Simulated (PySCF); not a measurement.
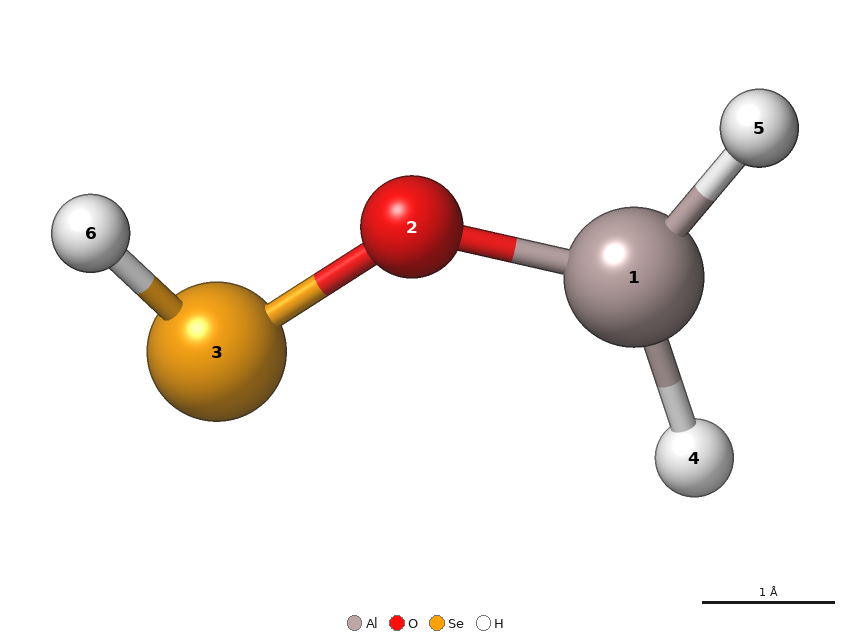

Orthographic view with a scale bar. Computed geometry: PBE-D4/def2-SVP optimisation. No frequency run is at hand to confirm it as a minimum.

Give an XYZ file in the frame of the picture: x to the right, y up, z towards the viewer, origin at the mean of the atomic positions.

```xyz
6
AlH3OSe
Al   1.26   0.02   0.00
O   -0.42   0.40   0.14
Se  -1.90  -0.55  -0.37
H    1.72  -1.35  -0.68
H    2.21   1.14   0.59
H   -2.86   0.35   0.34
```

The run behind this (6 atoms in its input) took 91 s of wall time on 2 threads of Intel Xeon at 2.6 GHz. The host was shared, so the time is rough.
